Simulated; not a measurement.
## Geometry relaxation of WH₇ClO

System: WH₇ClO.
Method: RKS PBE/def2-SVP.

The input holds or restrains some coordinates. It belongs to a series of runs on one base structure; here: pulled along the bonds that form and break, towards end A.

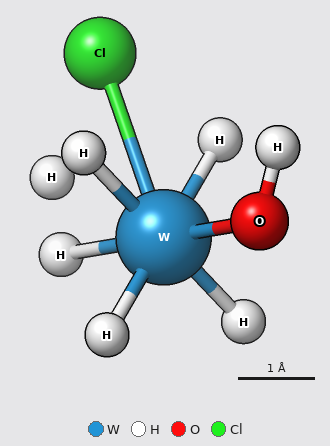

The structure as given in the input (ball-and-stick view, seen at a tilt). Sticks mark near contacts. Bond lengths as drawn: Cl–W 2.69 Å, H–O 1.01 Å, H–W 1.72 to 2.07 Å and O–W 1.94 Å.

Input file:
```yaml
crystal:
  periodic: [false, false, false]
  atoms:
    - { symbol: W, position_ang: [0.0, 0.0, 0.0] }
    - { symbol: H, position_ang: [0.0, 0.0, 2.07] }
    - { symbol: H, position_ang: [1.72, 0.0, 0.0] }
    - { symbol: H, position_ang: [0.0, 1.72, 0.0] }
    - { symbol: H, position_ang: [-1.72, 0.0, 0.0] }
    - { symbol: H, position_ang: [0.0, -1.72, 0.0] }
    - { symbol: O, position_ang: [0.0, 0.0, -1.94] }
    - { symbol: H, position_ang: [0.5278, 0.7924, -2.2771] }
    - { symbol: Cl, position_ang: [1.7678, 1.8416, 0.8482] }
    - { symbol: H, position_ang: [0.7133, 0.743, 2.0759] }
basis:
  gaussian: { orbitals: def2-SVP }
hamiltonian:
  xc: pbe
relax:
  f_tol: 0.15
  max_steps: 25
  restrain:
    - { distance: [0, 8], at: 3.59, k: 30.0 }
    - { distance: [9, 1], at: 1.86, k: 30.0 }
    - { distance: [0, 1], at: 1.72, k: 30.0 }
    - { distance: [9, 8], at: 1.37, k: 30.0 }
```

Run on 2 threads of Arm Neoverse V2, 24 GiB of memory available, shared host.

Command:
```bash
dft run input.yaml --threads 2 --pin off --max-ram 3072MiB --backend cpu --events-out ev --progress --plain --runs-dir out
```

Log:
```
The last accepted step is kept in [file] (removed where the run ends without a failure and the disk answers)
Engine: dft, aarch64-unknown-linux-gnu
Functional definition: PBE
  parameter kappa = 0.804
  parameter beta = 0.06672455060314922
  exchange = pbe_x(kappa = kappa, mu = beta*pi^2/3)
  correlation = pbe_c(beta = beta)
1051 factors; their error is unknown
mean field evaluation 1: about -16484.5909 eV, gradient 5.3e1 eV
mean field evaluation 2: about -16331.9764 eV, gradient 2.4e2 eV
mean field evaluation 4: about -16444.4764 eV, gradient 1.3e2 eV
mean field evaluation 8: about -16490.9809 eV, gradient 8.0e-2 eV
mean field evaluation 16: about -16490.9215 eV, gradient 1.5e-5 eV
mean field evaluation 32: about -16490.6837 eV, gradient 3.6e0 eV
mean field -16490.92151492 eV, -606.0301877252 hartree, gradient 1.5e-5 eV, S^2 0.000000; 8 other end points of the search recorded, 0 dependent functions left out
the calculation of the forces begins
reference -16490.92157710 eV, -606.0301900102 hartree; 23, 23 occupied and 76, 76 virtual orbitals, 1051 factors
relax step   1: F+E_penalty+E_count = -16490.92151492 eV  Δ(F+E_penalty+E_count) = +0.000e0 eV  max|allowed force component| = 6.620e0 eV/Å  E_restraint = 29.47333554 eV  max|allowed force component, restraints' pulls added| = 2.579e1 eV/Å  Δτ_max = 0.0000 Å  (225 SCF iters, accepted)
  distance W 0 - Cl 8 = 2.6900 Å
  distance H 9 - H 1 = 1.0300 Å
  distance W 0 - H 1 = 2.0700 Å
  distance H 9 - Cl 8 = 1.9561 Å
these checks for a lower state are left out or cut short: starts, cluster_reference, orbital_swaps, neighbouring_geometries, increment
1051 factors; their error is unknown
mean field evaluation 64: about -16490.1127 eV, gradient 1.6e-5 eV
mean field -16490.11268797 eV, -606.0004638832 hartree, gradient 3.4e-5 eV, S^2 0.000000; 0 other end points of the search recorded, 0 dependent functions left out
[... from here on the field's lines of each further geometry are left out, up to the last ...]
relax step   2: F+E_penalty+E_count = -16490.11268797 eV  Δ(F+E_penalty+E_count) = +8.088e-1 eV  max|allowed force component| = 5.429e0 eV/Å  E_restraint = 14.67431676 eV  max|allowed force component, restraints' pulls added| = 1.734e1 eV/Å  Δτ_max = 0.1981 Å  (50 SCF iters, accepted)
relax step   3: F+E_penalty+E_count = -16490.19478048 eV  Δ(F+E_penalty+E_count) = -8.209e-2 eV  max|allowed force component| = 5.018e0 eV/Å  E_restraint = 5.47128263 eV  max|allowed force component, restraints' pulls added| = 9.579e0 eV/Å  Δτ_max = 0.1994 Å  (65 SCF iters, accepted)
relax step   4: F+E_penalty+E_count = -16491.71111562 eV  Δ(F+E_penalty+E_count) = -1.516e0 eV  max|allowed force component| = 2.404e0 eV/Å  E_restraint = 0.85813121 eV  max|allowed force component, restraints' pulls added| = 4.548e0 eV/Å  Δτ_max = 0.1968 Å  (60 SCF iters, accepted)
relax step   5: F+E_penalty+E_count = -16493.53317666 eV  Δ(F+E_penalty+E_count) = -1.822e0 eV  max|allowed force component| = 1.931e0 eV/Å  E_restraint = 0.17406060 eV  max|allowed force component, restraints' pulls added| = 2.664e0 eV/Å  Δτ_max = 0.1945 Å  (49 SCF iters, accepted)
relax step   6: F+E_penalty+E_count = -16494.50685762 eV  Δ(F+E_penalty+E_count) = -9.737e-1 eV  max|allowed force component| = 3.195e0 eV/Å  E_restraint = 0.15322308 eV  max|allowed force component, restraints' pulls added| = 1.862e0 eV/Å  Δτ_max = 0.1973 Å  (37 SCF iters, accepted)
relax step   7: F+E_penalty+E_count = -16495.19753887 eV  Δ(F+E_penalty+E_count) = -6.907e-1 eV  max|allowed force component| = 2.191e0 eV/Å  E_restraint = 0.17309975 eV  max|allowed force component, restraints' pulls added| = 2.678e0 eV/Å  Δτ_max = 0.1950 Å  (37 SCF iters, accepted)
relax step   8: F+E_penalty+E_count = -16495.33785381 eV  Δ(F+E_penalty+E_count) = -1.403e-1 eV  max|allowed force component| = 1.511e0 eV/Å  E_restraint = 0.04798664 eV  max|allowed force component, restraints' pulls added| = 9.218e-1 eV/Å  Δτ_max = 0.1930 Å  (37 SCF iters, accepted)
relax step   9: F+E_penalty+E_count = -16495.40352133 eV  Δ(F+E_penalty+E_count) = -6.567e-2 eV  max|allowed force component| = 8.179e-1 eV/Å  E_restraint = 0.05471429 eV  max|allowed force component, restraints' pulls added| = 5.752e-1 eV/Å  Δτ_max = 0.1412 Å  (39 SCF iters, accepted)
relax step  10: F+E_penalty+E_count = -16495.39835510 eV  Δ(F+E_penalty+E_count) = +5.166e-3 eV  max|allowed force component| = 8.500e-1 eV/Å  E_restraint = 0.03040347 eV  max|allowed force component, restraints' pulls added| = 1.753e-1 eV/Å  Δτ_max = 0.0909 Å  (31 SCF iters, accepted)
the calculation of the forces begins
reference -16495.40528454 eV, -606.1949632194 hartree; 23, 23 occupied and 76, 76 virtual orbitals, 1051 factors
relax step  11: F+E_penalty+E_count = -16495.40522791 eV  Δ(F+E_penalty+E_count) = -6.873e-3 eV  max|allowed force component| = 8.552e-1 eV/Å  E_restraint = 0.03212569 eV  max|allowed force component, restraints' pulls added| = 8.200e-2 eV/Å  Δτ_max = 0.0617 Å  (32 SCF iters, accepted)
  distance W 0 - Cl 8 = 3.6246 Å
  distance H 9 - H 1 = 1.8586 Å
  distance W 0 - H 1 = 1.7165 Å
  distance H 9 - Cl 8 = 1.3395 Å
1051 factors; their error is unknown
mean field evaluation 160: about -16495.4052 eV, gradient 2.0e-2 eV
```

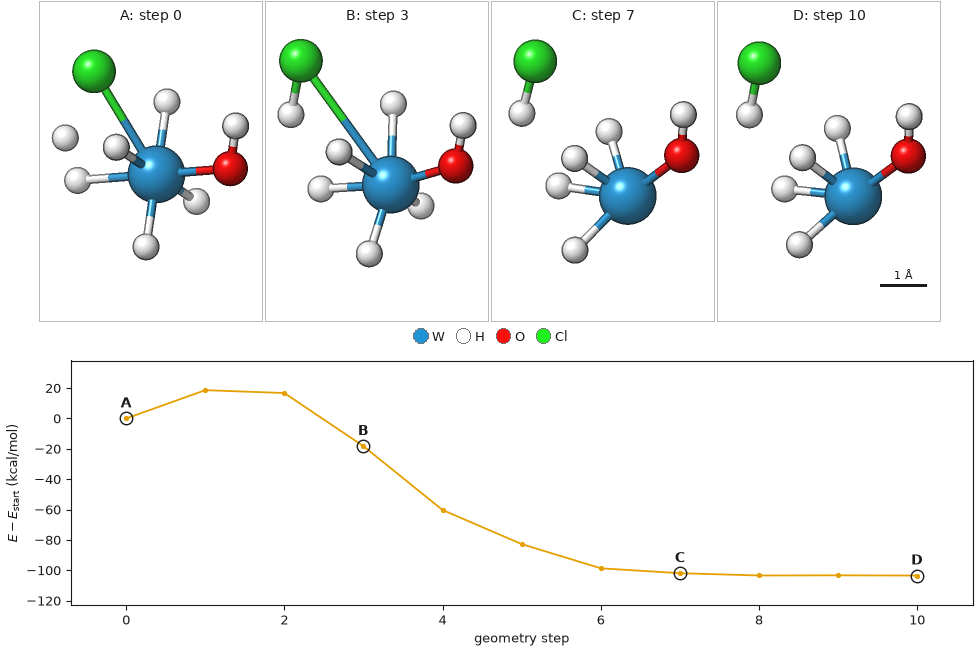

Frames of the restrained relaxation (ball-and-stick view, seen at a tilt) above the curves, on which the letters mark them (the first geometry is step 0 here and step 1 in the log).

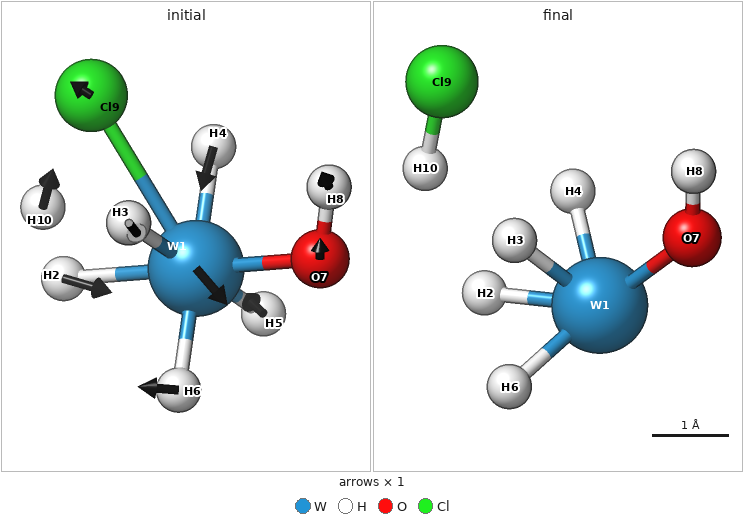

Before (left) and after (right) the restrained relaxation, at one scale (ball-and-stick view, seen at a tilt). The black arrows give the displacements, at true length. Over 10 geometry steps the energy falls by 103.4 kcal/mol. Largest force component: 6.6 eV/Å at the start, 0.86 eV/Å at the end. The atom that moves furthest after the best rigid fit is H2 (0.74 Å). By element the largest moves are H 0.74 Å, W 0.64 Å, Cl 0.35 Å, O 0.29 Å. Among the contacts that change: W1–Cl9 2.690 → 3.625 Å, Cl9–H10 1.956 → 1.340 Å, W1–H2 2.070 → 1.717 Å, W1–H4 1.720 → 1.643 Å. New bonds form: Cl9–H10 (1.96 → 1.34 Å). Bonds break: W1–Cl9 (2.69 → 3.62 Å). Among the angles that change: H3–W1–H5 180.0° → 122.1°, H4–W1–H6 180.0° → 122.9°, H2–W1–O7 180.0° → 142.9°. (Atoms are counted from 1 in the order of the input.)

```
mean field -16495.40522791 eV, -606.1949611386 hartree, gradient 2.0e-5 eV, S^2 0.000000; 1 other end points of the search recorded, 0 dependent functions left out
the calculation of the forces begins
reference -16495.40528454 eV, -606.1949632194 hartree; 23, 23 occupied and 76, 76 virtual orbitals, 1051 factors
Total energy: -16495.40528454 eV, -606.1949632194 hartree
Atom 0 at    -0.398085    -0.393099    -0.319432 Å, force    -0.658129    -0.591149    -0.315737 eV/Å
Atom 1 at    -0.162646    -0.196030     1.369419 Å, force     0.072916     0.082073    -0.051957 eV/Å
Atom 2 at     1.140932    -0.024111     0.134984 Å, force    -0.027643    -0.036162     0.016030 eV/Å
Atom 3 at    -0.117962     1.146555     0.182044 Å, force     0.005998    -0.004341     0.040251 eV/Å
Atom 4 at    -1.768087     0.338774     0.418428 Å, force     0.019552    -0.018172    -0.012407 eV/Å
Atom 5 at     0.332658    -1.768248     0.423208 Å, force     0.026286     0.038747    -0.044645 eV/Å
Atom 6 at     0.165148     0.244390    -2.000534 Å, force    -0.016619    -0.079194    -0.079976 eV/Å
Atom 7 at     0.799730     0.922332    -2.298291 Å, force    -0.004908    -0.003149     0.027647 eV/Å
Atom 8 at     1.909598     1.996219     1.131016 Å, force     0.110784     0.075600     0.855227 eV/Å
Atom 9 at     1.107612     1.110217     1.736159 Å, force     0.471762     0.535748    -0.434433 eV/Å
Dipole moment:    -0.160189    -0.150140    -0.467388 e Å
```

Trajectory as extended XYZ (Å, eV, eV/Å), 11 frames, from step=1 to step=11:
```
10
Properties=species:S:1:pos:R:3:forces:R:3 step=1 energy=-16490.92152
W     0.0000    0.0000    0.0000    4.1566   3.5669  -6.6204
H     0.0000    0.0000    2.0700    1.3884   1.4477   0.2681
H     1.7200    0.0000    0.0000    1.4254  -2.6554   0.7820
H     0.0000    1.7200    0.0000   -2.8834   1.5016   0.7634
H    -1.7200    0.0000    0.0000   -1.2325  -1.0943   1.2976
H     0.0000   -1.7200    0.0000   -1.2930  -1.1879   1.3424
O     0.0000    0.0000   -1.9400    0.9008   1.2632   2.9737
H     0.5278    0.7924   -2.2771   -0.5867  -0.8582  -0.0257
Cl    1.7678    1.8416    0.8482    0.0994   0.0646  -0.0911
H     0.7133    0.7430    2.0759   -1.9751  -2.0482  -0.6899
10
Properties=species:S:1:pos:R:3:forces:R:3 step=2 energy=-16490.11269
W    -0.0683   -0.0767   -0.0254    5.3164   4.9748  -5.4290
H    -0.0776   -0.0809    1.9906    1.2562   1.3552  -0.1853
H     1.7274   -0.0232    0.0079    0.8628  -2.4814   0.9019
H    -0.0245    1.7276    0.0082   -2.5880   0.8628   0.8198
H    -1.7355   -0.0106    0.0115   -1.9816  -1.3514   1.3843
H    -0.0124   -1.7357    0.0119   -1.5123  -2.0749   1.3527
O     0.0044    0.0062   -1.9235    0.8523   1.2045   2.1492
H     0.5248    0.7881   -2.2764   -0.5052  -0.7192  -0.1883
Cl    1.8291    1.9058    0.9672   -0.6559  -0.6785   0.3596
H     0.8414    0.8765    2.0051   -1.0446  -1.0919  -1.1649
10
Properties=species:S:1:pos:R:3:forces:R:3 step=3 energy=-16490.19478
W    -0.1164   -0.1330   -0.0628    4.5339   3.8545  -5.0176
H    -0.1429   -0.1483    1.8811    0.8209   0.9520  -0.5455
H     1.7349   -0.0570    0.0223    0.1357  -1.9223   1.0719
H    -0.0583    1.7343    0.0204   -2.0947   0.1338   0.9496
H    -1.7696   -0.0336    0.0325   -2.0911  -1.0406   1.7454
H    -0.0371   -1.7728    0.0313   -1.3462  -2.3361   1.7280
O     0.0139    0.0191   -1.9079    0.7811   1.1898   0.8222
H     0.5213    0.7837   -2.2830   -0.2211  -0.3337  -0.5365
Cl    1.8898    1.9706    1.0970   -0.9246  -0.9129   1.1643
H     0.9734    1.0138    1.9462    0.4061   0.4155  -1.3818
10
Properties=species:S:1:pos:R:3:forces:R:3 step=4 energy=-16491.71112
W    -0.1500   -0.1989   -0.1588    0.5797  -0.5275  -2.4038
H    -0.1611   -0.1640    1.6929    0.5410   0.5784  -0.4782
H     1.7212   -0.1069    0.0641   -1.0903  -0.0712   0.7945
H    -0.1164    1.7177    0.0567   -0.5965  -1.2151   0.6801
H    -1.8292   -0.0607    0.1032   -0.7088   0.5453   1.5281
H    -0.0789   -1.8497    0.1015   -0.1659  -1.3552   1.7526
O     0.0327    0.0491   -1.9381    0.7429   1.1362  -1.3551
H     0.5292    0.7948   -2.3185    0.2214   0.3568  -0.9107
Cl    1.9626    2.0513    1.2610   -0.4840  -0.4524   1.3964
H     1.0988    1.1444    1.9129    0.9605   1.0048  -1.0041
10
Properties=species:S:1:pos:R:3:forces:R:3 step=5 energy=-16493.53318
W    -0.2103   -0.3299   -0.2634   -1.6040  -0.5863   0.2754
H    -0.1375   -0.1490    1.5004    0.4231   0.2396  -0.2588
H     1.6083   -0.0556    0.1127   -1.7921   0.3826   0.1219
H    -0.1157    1.5865    0.0964    0.2049  -1.9305   0.0928
H    -1.8459    0.0305    0.2104    0.4074   0.9099   0.4655
H    -0.0541   -1.9318    0.2313    0.8237  -0.8362   1.0472
O     0.0631    0.0967   -2.0011    0.7473   0.7619  -1.4391
H     0.5565    0.8398   -2.3717    0.2747   0.5240  -0.7089
Cl    1.9873    2.0841    1.3623    0.2963   0.2922   0.7159
H     1.1571    1.2059    1.8997    0.2186   0.2428  -0.3119
10
Properties=species:S:1:pos:R:3:forces:R:3 step=6 energy=-16494.50686
W    -0.2400   -0.3126   -0.2868   -2.1925  -3.1951  -0.0059
H    -0.1059   -0.1311    1.4231    0.3689   0.3230   0.1906
H     1.4273   -0.0270    0.1345   -0.8830   0.5381   0.2200
H    -0.1007    1.3908    0.1162    0.3534  -0.9046   0.2999
H    -1.8219    0.1256    0.2471    0.2854   0.8711   0.4171
H     0.0267   -1.9803    0.3213    0.6087   0.6489   0.3838
O     0.0921    0.1375   -2.0194    0.7194   0.8538  -1.2669
H     0.5836    0.8827   -2.3918    0.2691   0.3657  -0.6000
Cl    1.9910    2.0820    1.3606    0.4176   0.4333   0.5353
H     1.1567    1.2094    1.8723    0.0531   0.0659  -0.1738
10
Properties=species:S:1:pos:R:3:forces:R:3 step=7 energy=-16495.19754
W    -0.3062   -0.3659   -0.3500   -1.5980  -2.1912   1.7137
H    -0.0990   -0.1228    1.3370    0.1570   0.0122   0.0725
H     1.2601    0.0150    0.1728   -0.5456   0.0406  -0.2307
H    -0.0759    1.2122    0.1903    0.1012  -0.4118  -0.1418
H    -1.7822    0.2884    0.3119    0.4606   0.1636  -0.1325
H     0.1773   -1.9576    0.4089    0.1220   0.9931  -0.2785
O     0.1168    0.1671   -2.0540    0.5990   0.6776  -1.0837
H     0.6303    0.9160   -2.3974    0.1764   0.1551  -0.3268
Cl    1.9442    2.0306    1.2791    0.5721   0.6108   0.4663
H     1.1436    1.1942    1.8784   -0.0447  -0.0501  -0.0583
10
Properties=species:S:1:pos:R:3:forces:R:3 step=8 energy=-16495.33785
W    -0.3719   -0.3975   -0.3435   -1.4192  -1.5107   0.5372
H    -0.0806   -0.1529    1.3310   -0.1741  -0.2150  -0.0095
H     1.1218   -0.0290    0.1934    0.3349   0.0663  -0.1318
H    -0.1412    1.0845    0.2468    0.1711   0.5777   0.0652
H    -1.7738    0.3366    0.3757    0.2292  -0.0724  -0.1838
H     0.2287   -1.8559    0.4376    0.0612   0.3598  -0.2090
O     0.1880    0.2422   -2.0059    0.4239   0.4606  -0.5771
H     0.7838    0.9681   -2.2974   -0.1952  -0.3072   0.1074
Cl    1.8876    2.0509    1.0957    0.1587   0.0776   0.8265
H     1.1666    1.1299    1.7436    0.4096   0.5632  -0.4251
10
Properties=species:S:1:pos:R:3:forces:R:3 step=9 energy=-16495.40352
W    -0.3893   -0.4019   -0.3184   -0.7466  -0.6465   0.0048
H    -0.1520   -0.2468    1.3721    0.0321   0.0853  -0.0020
H     1.1350   -0.0227    0.1673    0.0292  -0.0756  -0.0512
H    -0.1334    1.1144    0.2491   -0.0449   0.0658  -0.0481
H    -1.7715    0.3553    0.3881    0.1042  -0.1026  -0.0537
H     0.2985   -1.7982    0.4451   -0.0149   0.0839  -0.1276
O     0.1919    0.2565   -1.9792    0.1816   0.1764  -0.2637
H     0.8035    0.9674   -2.2657   -0.1306  -0.1943   0.1024
Cl    1.9429    2.0176    1.0890   -0.0131  -0.0039   0.8179
H     1.0834    1.1355    1.6296    0.6030   0.6117  -0.3788
10
Properties=species:S:1:pos:R:3:forces:R:3 step=10 energy=-16495.39836
W    -0.3892   -0.3871   -0.3219   -0.8122  -0.8361  -0.2726
H    -0.1444   -0.2124    1.3689    0.0385   0.0612  -0.0447
H     1.1429   -0.0270    0.1513    0.0347   0.0377  -0.0163
H    -0.1477    1.1362    0.2351    0.0752   0.0702  -0.0238
H    -1.7674    0.3473    0.4001    0.0385  -0.0196  -0.0164
H     0.3078   -1.7809    0.4283    0.0158   0.0802  -0.0725
O     0.1768    0.2413   -2.0070    0.1298   0.1308  -0.0428
H     0.8027    0.9312   -2.3084   -0.1079  -0.1424   0.0661
Cl    1.9133    2.0127    1.1178    0.0918   0.0490   0.8500
H     1.1141    1.1157    1.7129    0.4959   0.5690  -0.4271
10
Properties=species:S:1:pos:R:3:forces:R:3 step=11 energy=-16495.40523
W    -0.3981   -0.3931   -0.3194   -0.6581  -0.5911  -0.3157
H    -0.1626   -0.1960    1.3694    0.0729   0.0821  -0.0520
H     1.1409   -0.0241    0.1350   -0.0276  -0.0362   0.0160
H    -0.1180    1.1466    0.1820    0.0060  -0.0043   0.0403
H    -1.7681    0.3388    0.4184    0.0196  -0.0182  -0.0124
H     0.3327   -1.7682    0.4232    0.0263   0.0387  -0.0446
O     0.1651    0.2444   -2.0005   -0.0166  -0.0792  -0.0800
H     0.7997    0.9223   -2.2983   -0.0049  -0.0031   0.0276
Cl    1.9096    1.9962    1.1310    0.1108   0.0756   0.8552
H     1.1076    1.1102    1.7362    0.4718   0.5357  -0.4344
```

Summary:

| quantity | value |
| --- | --- |
| outcome | converged under the restraints of the input |
| total energy | −16495.4053 eV |
| mean-field energy | −16495.4053 eV |
| largest force (length of the vector) at the end, held atoms and coordinates included | 0.939 eV/Å |
| wall time | 27 s (CPU time 52 s) |
| peak memory | 0.14 GiB |
